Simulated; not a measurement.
```xyz
7
charge 0, multiplicity 1
F     0.4624    2.1009    2.2772
W     0.0854    0.3477    1.8951
F     0.8547   -0.1633    3.4791
F    -0.2929   -1.4056    1.5143
F    -1.5358    0.5149    2.7351
F     1.7067    0.1819    1.0549
F    -0.6825    0.8571    0.3100
```

What structure does this define?

The molecule is WF₆. The point group is Oh. Coordination: 1 W octahedral.

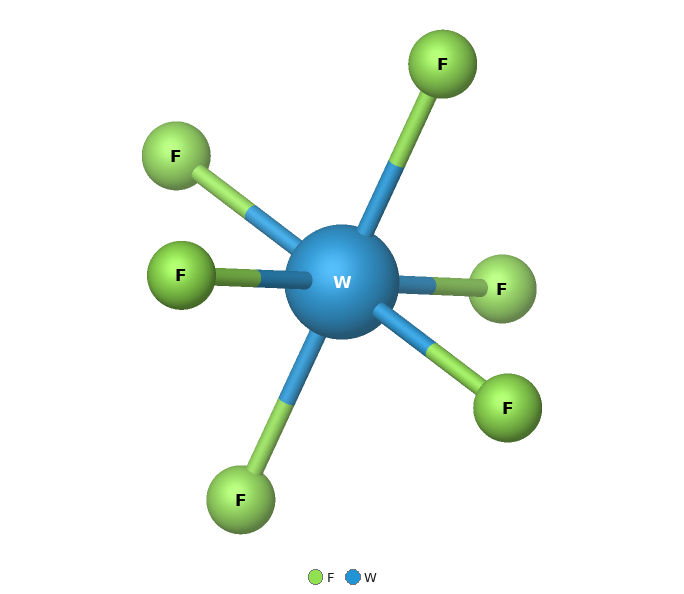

The picture comes from a calculation with the program.

Timing: the PBE-D4/def2-TZVPPD run behind this (7 atoms in its input) took 73 s on one NVIDIA H100 GPU, with 4 threads (processor not recorded). The GPU was shared, and the program was a development build.
